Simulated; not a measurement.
# How the atoms of PtSe₂ vibrate

A single layer of PtSe₂ with a hexagonal cell, 2.6 Å from its lowest to its highest nuclei; a = 3.700 Å in the plane. The arrows show how the atoms move in three of the vibrations at the zone centre; half a period later all arrows turn round. Modes computed with PBEsol by linear response.

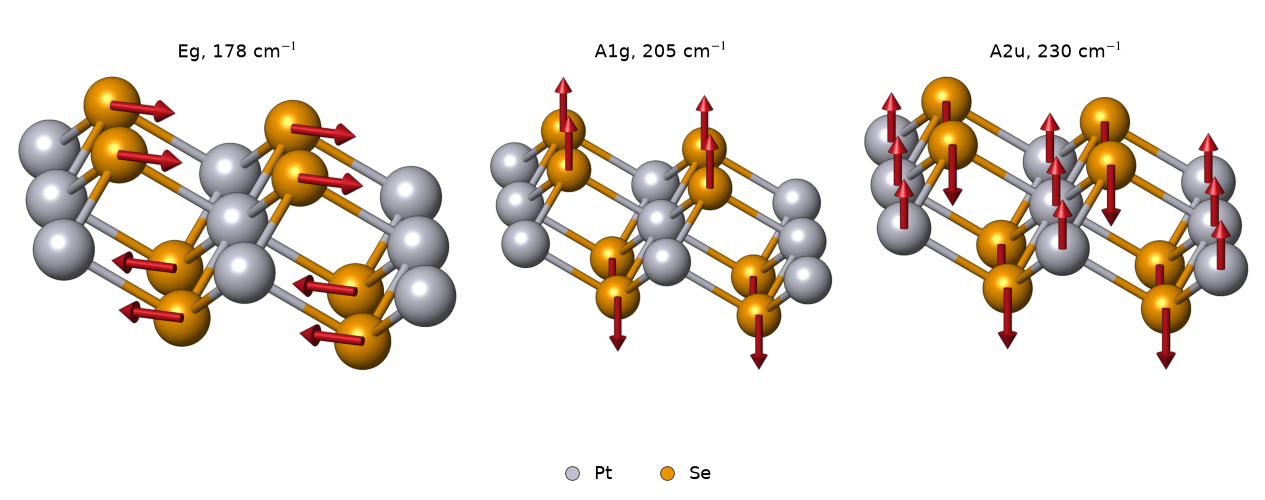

The Eg mode at 178 cm⁻¹ is twofold, so the motion can also point elsewhere; in it the Pt atom stays at rest and the Se atoms move. It is seen in Raman scattering. The A1g mode at 205 cm⁻¹: the Pt atom stays at rest and the Se atoms move. The A2u mode at 230 cm⁻¹: Se has 55 % of the kinetic energy.

Run time: 22 min on 4 threads of Arm Neoverse V1, shared host (DFPT phonons and Raman tensors, PBEsol, PtSe2, 3 atoms, k-mesh 12×12×1, cutoff 420 eV).
